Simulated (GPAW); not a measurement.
# Geometry or basis: what sets the conductance of BN in line between two Mo chains

How well does BN in line between two Mo chains conduct once its atoms have relaxed, and how much do cheaper levels lose?

Main program and level: GPAW 26.7.0; GPAW LCAO, PAW setups; relaxation of the junction within the symmetry of its start, lead ends held, in the first sound run; inputs show where later runs differ.

### 1. The starting structure

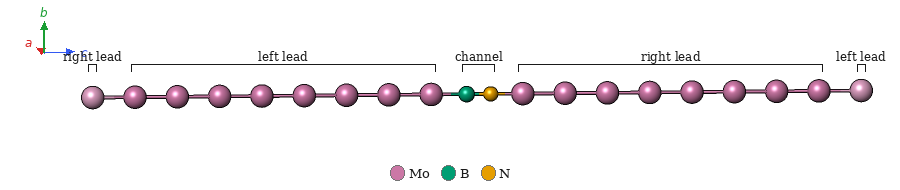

The starting structure, seen from the side, with the c axis across the page (molybdenum pink, boron teal, nitrogen orange). Some periodic images of atoms are drawn too.

The cell holds 18 atoms: 16 Mo, 1 B and 1 N. Its edges and angles: a = 9.000 Å, b = 9.000 Å, c = 38.625 Å, α = 90.0°, β = 90.0°, γ = 90.0°. Regions: left lead, 8 atoms (8 Mo); channel, 2 atoms (1 B and 1 N); right lead, 8 atoms (8 Mo). Vacuum lies along a and b. The structure is stacked along c, and the current runs across the ab planes.

### 2. Relaxation

Transmission follows bond lengths closely, so the atoms between the held lead ends are relaxed first, within whatever symmetry the start has.

The input, run.py:

```python
import json
from ase import Atoms
from ase.constraints import FixAtoms
from ase.optimize import BFGS
from gpaw import GPAW, FermiDirac

device = Atoms(
    ['Mo', 'Mo', 'Mo', 'Mo', 'Mo', 'Mo', 'Mo', 'Mo', 'B', 'N', 'Mo', 'Mo', 'Mo', 'Mo', 'Mo', 'Mo', 'Mo', 'Mo'],
    positions=[
        [4.50000, 4.50000, 1.12500],
        [4.50000, 4.50000, 3.37500],
        [4.50000, 4.50000, 5.62500],
        [4.50000, 4.50000, 7.87500],
        [4.50000, 4.50000, 10.12500],
        [4.50000, 4.50000, 12.37500],
        [4.50000, 4.50000, 14.62500],
        [4.50000, 4.50000, 16.87500],
        [4.50000, 4.50000, 18.76420],
        [4.50000, 4.50000, 20.04420],
        [4.50000, 4.50000, 21.75000],
        [4.50000, 4.50000, 24.00000],
        [4.50000, 4.50000, 26.25000],
        [4.50000, 4.50000, 28.50000],
        [4.50000, 4.50000, 30.75000],
        [4.50000, 4.50000, 33.00000],
        [4.50000, 4.50000, 35.25000],
        [4.50000, 4.50000, 37.50000]],
    cell=[[9.0, 0.0, 0.0], [0.0, 9.0, 0.0], [0.0, 0.0, 38.625]],
    pbc=True)

device.set_constraint(FixAtoms([0, 1, 2, 3, 4, 5, 6, 11, 12, 13, 14, 15, 16, 17]))
device.calc = GPAW(mode='lcao', basis='dzp', xc='PBE', h=0.18,
                   kpts={'size': (1, 1, 2), 'gamma': True},
                   symmetry={'tolerance': 1e-3, 'extra_ids': [1, 1, 1, 1, 1, 1, 1, 0, 0, 0, 0, 1, 1, 1, 1, 1, 1, 1]},
                   occupations=FermiDirac(0.1), maxiter=250,
                   mixer=dict(beta=0.1, nmaxold=8, weight=100.0),
                   convergence=dict(density=0.0001), txt='relax.txt')
path = []
opt = BFGS(device, maxstep=0.15)
opt.attach(lambda: path.append((device.get_potential_energy(), device.positions.tolist(), device.get_forces().tolist())))
relaxed = bool(opt.run(fmax=0.05, steps=50))
json.dump(dict(relaxed=relaxed, path=path, positions=device.positions.tolist(), moments=device.get_magnetic_moments().tolist(),
               forces=device.get_forces(apply_constraint=False).tolist()), open('result.json', 'w'))
```

On the command line:

```bash
$ OMP_NUM_THREADS=1 OPENBLAS_NUM_THREADS=1 python run.py
```

The log of the run:

```text
Step          Energy          fmax
BFGS:    0     -104.824995        8.371383
BFGS:    1     -105.996807        4.907190
BFGS:    2     -106.517838        3.013686
BFGS:    3     -106.611760        0.738826
BFGS:    4     -106.614958        0.221486
BFGS:    5     -106.616044        0.172938
BFGS:    6     -106.616627        0.136591
BFGS:    7     -106.615110        0.372435
BFGS:    8     -106.617335        0.041832
```

Elapsed: 34 min, on 1 thread of Arm Neoverse V1, shared host; peak memory 2.1 GiB.

Step by step:

```csv
step,energy less that of the first step (eV),largest force (eV/Å)
1,0.0000,8.3714
2,-1.2115,4.9072
3,-1.7755,3.0137
4,-1.8662,0.7388
5,-1.8693,0.2215
6,-1.8710,0.1729
7,-1.8715,0.1366
8,-1.8691,0.3724
9,-1.8722,0.0418
```

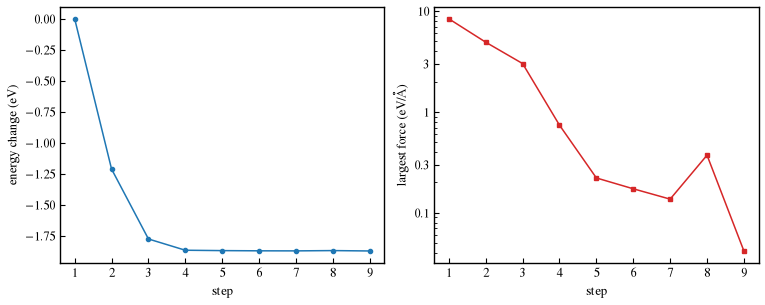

Energy and largest force along the relaxation.

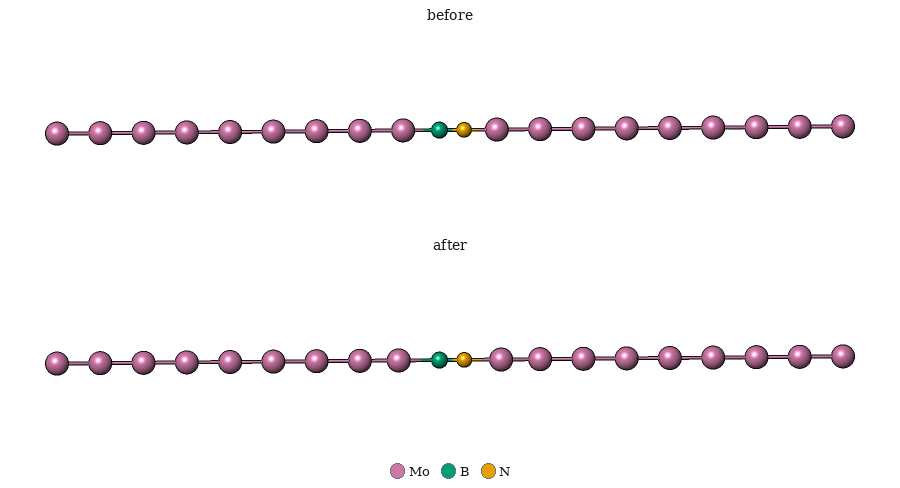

Before and after, at one scale.

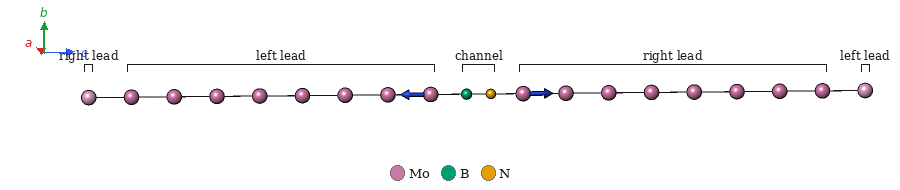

Displacements in the relaxation, exaggerated; the longest in the cell stands for 0.23 Å. Some periodic images of atoms are drawn too.

The atoms that moved most (Å):

```csv
atom,dx,dy,dz,length
Mo8,0.000,0.000,-0.228,0.228
Mo11,0.000,0.000,0.222,0.222
N10,0.000,0.000,0.012,0.012
```

The relaxation lowered the energy of the cell by 1.87 eV (energies extrapolated to zero smearing; the optimiser's log prints free energies). The largest force left on a free atom is 0.042 eV/Å.

### 3. GPAW, dzp

Localised orbitals split the wire into layers that couple to their neighbours alone, which is what the Green's function method needs; double zeta with polarisation is the usual level for numbers.

This step: GPAW LCAO, PAW setups; Landauer transmission from Green's functions with principal layers (ASE), zero bias (GPAW 26.7.0).

The input, run.py:

```python
import json
import numpy as np
from ase import Atoms
from ase.transport.calculators import TransportCalculator
from gpaw import GPAW, FermiDirac
from gpaw.lcao.tools import get_lcao_hamiltonian
from scipy.linalg import eigh

# The junction with lead layers at both ends, along the third cell vector
device = Atoms(
    ['Mo', 'Mo', 'Mo', 'Mo', 'Mo', 'Mo', 'Mo', 'Mo', 'B', 'N', 'Mo', 'Mo', 'Mo', 'Mo', 'Mo', 'Mo', 'Mo', 'Mo'],
    positions=[
        [4.50000, 4.50000, 1.12500],
        [4.50000, 4.50000, 3.37500],
        [4.50000, 4.50000, 5.62500],
        [4.50000, 4.50000, 7.87500],
        [4.50000, 4.50000, 10.12500],
        [4.50000, 4.50000, 12.37500],
        [4.50000, 4.50000, 14.62500],
        [4.50000, 4.50000, 16.64735],
        [4.50000, 4.50000, 18.76454],
        [4.50000, 4.50000, 20.05613],
        [4.50000, 4.50000, 21.97247],
        [4.50000, 4.50000, 24.00000],
        [4.50000, 4.50000, 26.25000],
        [4.50000, 4.50000, 28.50000],
        [4.50000, 4.50000, 30.75000],
        [4.50000, 4.50000, 33.00000],
        [4.50000, 4.50000, 35.25000],
        [4.50000, 4.50000, 37.50000]],
    cell=[[9.0, 0.0, 0.0], [0.0, 9.0, 0.0], [0.0, 0.0, 38.625]],
    pbc=True)

# One principal layer of the lead: the first 5 atoms of the device
lead = Atoms(
    ['Mo', 'Mo', 'Mo', 'Mo', 'Mo'],
    positions=[
        [4.50000, 4.50000, 1.12500],
        [4.50000, 4.50000, 3.37500],
        [4.50000, 4.50000, 5.62500],
        [4.50000, 4.50000, 7.87500],
        [4.50000, 4.50000, 10.12500]],
    cell=[[9.0, 0.0, 0.0], [0.0, 9.0, 0.0], [0.0, 0.0, 11.25]],
    pbc=True)

settings = dict(mode='lcao', basis='dzp', xc='PBE', h=0.18,
                occupations=FermiDirac(0.1), maxiter=250,
                mixer=dict(beta=0.1, nmaxold=8, weight=100.0),
                convergence=dict(density=0.0001))
energies = np.arange(-2, 2 + 1e-9, 0.025)
eta = 0.0001
n1, n2 = 1, 1
# k and -k transmit alike, so half of the mesh across the current serves
mesh = [(i, j) for i in range(n1) for j in range(n2) if (i, j) <= (-i % n1, -j % n2)]
weights = np.array([1 if (i, j) == (-i % n1, -j % n2) else 2 for i, j in mesh]) / (n1 * n2)


def ground_state(atoms, size, txt):
    atoms.calc = GPAW(kpts={'size': size, 'gamma': True}, symmetry={'tolerance': 1e-3}, txt=txt, **settings)
    atoms.get_potential_energy()
    return atoms.calc.get_fermi_level()


def blocks(atoms, fermi, points, nz, cells):
    """H - E_F S and S between cell 0 and the cells above it, at each point across the current."""
    kz = np.arange(nz) / nz
    calc = atoms.calc.fixed_density(kpts=[(*k, z) for k in points for z in kz], symmetry='off', txt=None)
    H, S = get_lcao_hamiltonian(calc)
    H = (H - fermi * S).reshape(len(H), len(points), nz, *S.shape[1:])
    S = S.reshape(H.shape[1:])
    phases = [np.exp(-2j * np.pi * kz * R) / nz for R in cells]
    return [(np.einsum('skzij,z->ksij', H, p), np.einsum('kzij,z->kij', S, p)) for p in phases]


def pair(a, b):
    return np.block([[a, b], [b.T.conj(), a]])


def count_channels(h, s, cells, nk=240):
    """Half the number of times that the lead's bands cross each energy, unfolded to its shortest repeat."""
    b = len(h) // cells
    bands = []
    for k in (np.arange(nk + 1) + 0.5) / nk:
        hk, sk = h[:b, :b].copy(), s[:b, :b].copy()
        for R in range(1, cells):
            phase, block = np.exp(2j * np.pi * k * R), slice(R * b, (R + 1) * b)
            hk += h[:b, block] * phase + (h[:b, block] * phase).T.conj()
            sk += s[:b, block] * phase + (s[:b, block] * phase).T.conj()
        w, u = eigh(sk)
        x = u[:, w > 1e-5] / w[w > 1e-5]**0.5  # drop near-dependent combinations
        bands.append(np.r_[eigh(x.T.conj() @ hk @ x, eigvals_only=True), [1e9] * (w <= 1e-5).sum()])
    below = np.array(bands)[:, :, None] < energies
    return (below[1:] != below[:-1]).sum((0, 1)) / 2


fermi_lead = ground_state(lead, (1, 1, 10), 'lead.txt')
fermi_device = ground_state(device, (1, 1, 2), 'device.txt')
T, channels, eigen, tail, misfit, shifts = [], [], [], 0.0, 0.0, []
for first in range(0, len(mesh), 342):
    points = [(i / n1, j / n2) for i, j in mesh[first:first + 342]]
    (H0k, S0k), (H1k, S1k), (H2k, _) = blocks(lead, fermi_lead, points, 5, range(3))
    [(Hk, Sk)] = blocks(device, fermi_device, points, 2, [0])
    tail = max(tail, abs(H2k).max())
    for H0, S0, H1, S1, H, S in zip(H0k, S0k, H1k, S1k, Hk, Sk):
        n = len(S0)
        # Shift the lead onto the potential of the device's first layer
        shift = ((H[:, 0, 0] - H0[:, 0, 0]) / S0[0, 0]).real.mean()
        shifts.append(shift)
        misfit = max(misfit, abs(H[:, :n, :n] - H0 - shift * S0).max())
        Tk, Ck, Ek = [], [], []
        for s in range(len(H)):
            t = s % len(H0)  # a lead without moments serves both spins
            h1, s1 = pair(H0[t] + shift * S0, H1[t] + shift * S1), pair(S0, S1)
            leads = dict(h1=h1, s1=s1, energies=energies, eta=eta, eta1=eta, eta2=eta)
            calc = TransportCalculator(h=H[s], s=S, eigenchannels=3, **leads)
            Tk.append(calc.get_transmission())
            Ek.append(np.sort(calc.eigenchannels_ne, axis=0)[::-1])
            Ck.append(count_channels(h1, s1, 10))
        T.append(Tk)
        channels.append(Ck)
        eigen.append(Ek)
T, channels = np.array(T), np.array(channels)
mean, open_channels = np.einsum('kse,k->se', T, weights), np.einsum('kse,k->se', channels, weights)

print(f'basis functions: device {len(S)}, principal layer {n}')
print(f'Fermi level: lead {fermi_lead:.4f} eV, device {fermi_device:.4f} eV; lead shifted by {np.mean(shifts):.4f} eV')
print(f'largest coupling past the next layer {tail:.2e} eV, largest misfit of the first layer {misfit:.3f} eV')
print('  E-E_F (eV)   ' + 'T (one spin)  channels')
for e, t, c in zip(energies, mean.T, open_channels.T):
    print(f'{e:10.3f}  ', *[f'{x:11.4e}' for x in t], *[f'{x:9.4f}' for x in c])

kT = 8.617333e-5 * 300
fine = np.linspace(energies[0], energies[-1], 4001)
both = np.exp(np.interp(fine, energies, np.log(np.maximum(mean.sum(0) * 2 / len(mean), 1e-30))))
fermi = lambda mu: 1 / (1 + np.exp(np.clip((fine - mu) / kT, -200, 200)))
slope = fermi(0) * (1 - fermi(0)) / kT
G = np.trapezoid(both * slope, fine) / 2
seebeck = -np.trapezoid(both * slope * fine, fine) / (2 * G * 300) * 1e6
print(f'conductance at 300 K: {G:.5g} G0 a cell; thermopower {seebeck:.4g} uV/K')
bias = [0.1, 0.2, 0.5, 1.0, 1.5, 2.0]
current = [38.74 * np.trapezoid(both * (fermi(V / 2) - fermi(-V / 2)), fine) for V in bias]
for V, I in zip(bias, current):
    print(f'current from the zero-bias T(E) at {V} V: {I:.5g} uA')
zero = abs(energies).argmin()
json.dump(dict(energies=energies.tolist(), T=mean.tolist(), channels=open_channels.tolist(), G=G, seebeck=seebeck,
               bias=bias, current=current, tail=tail, misfit=misfit, shift=np.mean(shifts), n_device=len(S), n_lead=n,
               fermi=[fermi_lead, fermi_device], energy=device.get_potential_energy(),
               moments=device.get_magnetic_moments().tolist(), mesh=mesh, weights=weights.tolist(),
               T_k=T[:, :, zero].tolist(), eigen=np.array(eigen[0]).tolist()), open('result.json', 'w'))
```

The log of the run:

```text
basis functions: device 490, principal layer 145
Fermi level: lead -2.7415 eV, device -2.8120 eV; lead shifted by -0.0024 eV
largest coupling past the next layer 2.80e-05 eV, largest misfit of the first layer 0.132 eV
  E-E_F (eV)   T (one spin)  [channel counts left out]
    -2.000    8.6755e-01
    -1.975    8.5810e-01
    -1.950    8.4962e-01
    -1.925    8.4203e-01
    -1.900    8.3519e-01
    -1.875    8.2892e-01
    -1.850    8.2296e-01
    -1.825    8.1693e-01
    -1.800    8.1030e-01
    -1.775    8.0237e-01
    -1.750    7.9212e-01
    -1.725    7.7827e-01
    -1.700    7.5815e-01
    -1.675    7.3165e-01
    -1.650    6.9422e-01
    -1.625    6.4350e-01
[...]
1.825    6.4644e-01
     1.850    6.2087e-01
     1.875    5.8499e-01
     1.900    5.3535e-01
     1.925    4.6635e-01
     1.950    3.6796e-01
     1.975    2.2066e-01
     2.000    4.4760e-02
conductance at 300 K: 0.30987 G0 a cell; thermopower -0.5754 uV/K
current from the zero-bias T(E) at 0.1 V: 2.4009 uA
current from the zero-bias T(E) at 0.2 V: 4.8021 uA
current from the zero-bias T(E) at 0.5 V: 12.011 uA
current from the zero-bias T(E) at 1.0 V: 24.102 uA
current from the zero-bias T(E) at 1.5 V: 36.505 uA
current from the zero-bias T(E) at 2.0 V: 49.643 uA
```

The job ended after 8.1 min (1 thread; peak memory 2.3 GiB).

Numbers from this step:

| Quantity | Value |
| --- | --- |
| conductance | 0.3099 G₀ |
| largest coupling past the next principal layer | 2.80e-5 eV |
| largest misfit of the first principal layer | 0.1320 eV |
| shift that aligns the lead | -0.002395 eV |
| basis functions of the junction | 490 |
| basis functions of a principal layer | 145 |
| transmission at the Fermi level (one spin) | 0.3098 |

One spin. Table of transmission, zone mean by energy, zero at the Fermi level:

```csv
energy (eV),"transmission, zone mean"
-2.0000,0.868
-1.7500,0.792
-1.5000,0.286
-1.2500,0.282
-1.0000,0.269
-0.7500,0.276
-0.5000,0.290
-0.2500,0.303
0.0000,0.310
0.2500,0.318
0.5000,0.339
0.7500,0.379
1.0000,0.438
1.2500,0.517
1.5000,0.618
1.7500,0.681
2.0000,0.0448
```

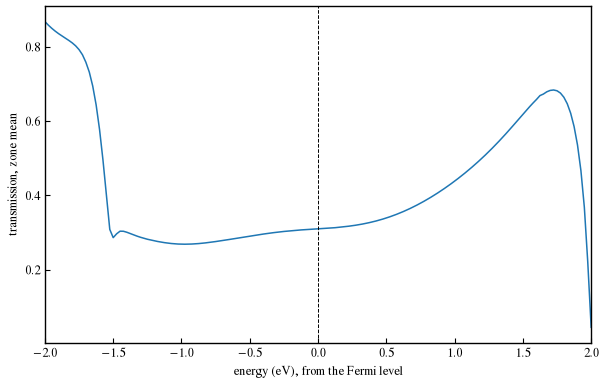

Transmission, zone mean, plotted against energy.

Not self-consistent under bias; the bias window is split evenly. Table of current through one cell, from the zero-bias transmission by bias:

```csv
bias (V),"current through one cell, from the zero-bias transmission (μA)"
0.100,2.40
0.200,4.80
0.500,12.0
1.000,24.1
1.500,36.5
2.000,49.6
```

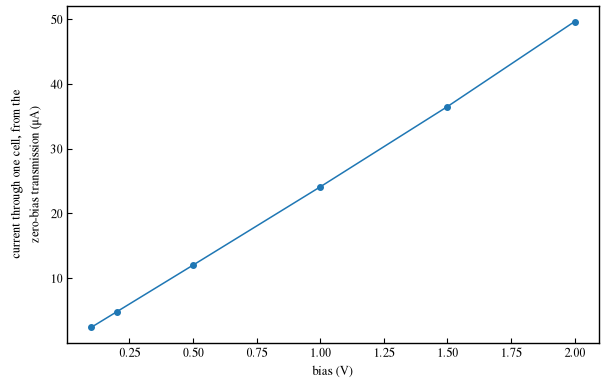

Current through one cell, from the zero-bias transmission, plotted against bias.

Transmission of the three most open eigenchannels against energy, zero at the Fermi level:

```csv
energy (eV),channel 1,channel 2,channel 3
-2.000,0.374,0.247,0.247
-1.800,0.445,0.183,0.183
-1.600,0.297,0.140,0.140
-1.400,0.115,0.115,0.0697
-1.200,0.104,0.104,0.0694
-1.000,0.102,0.102,0.0638
-0.800,0.107,0.107,0.0586
-0.600,0.116,0.116,0.0528
-0.400,0.124,0.124,0.0473
-0.200,0.130,0.130,0.0436
0.000,0.134,0.134,0.0410
0.200,0.138,0.138,0.0389
0.400,0.145,0.145,0.0378
0.600,0.157,0.157,0.0375
0.800,0.176,0.176,0.0375
1.000,0.200,0.200,0.0376
1.200,0.231,0.231,0.0376
1.400,0.269,0.269,0.0377
1.600,0.309,0.309,0.0384
1.800,0.311,0.311,0.0398
2.000,0.0424,0.00238,1.3e-6
```

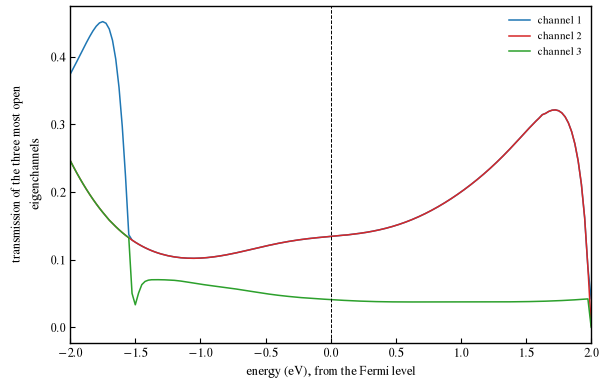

Transmission of the three most open eigenchannels against energy.

Couplings past the next layer reach 2.8e-5 eV, small enough to drop; the matrix elements of the cell's first layer differ from the bulk lead's by up to 0.13 eV. That layer keeps its own values in the calculation, and only beyond it is the lead taken as perfect. The Fermi levels of lead and junction count from different zeros of potential, one for each periodic cell; with both set to zero, the small remaining shift is what aligns them. By hand: G = 0.3099 × 77.48 μS = 24.0 μS, a resistance of 41.7 kΩ; at 0.1 V a linear junction would pass 2.40 μA, and the integral over the bias window gives 2.40 μA.

[end of part 1 of 3]

[Logs are printed without paths, hosts, clocks, repeated set-up lines and the standing remarks that a program may print on its own settings, such as how far it seeks lower states.]

[Hosts, paths, dates, database ids (printed as entryN), source tags and the programs' standing remarks are cut or masked in the printed files.]
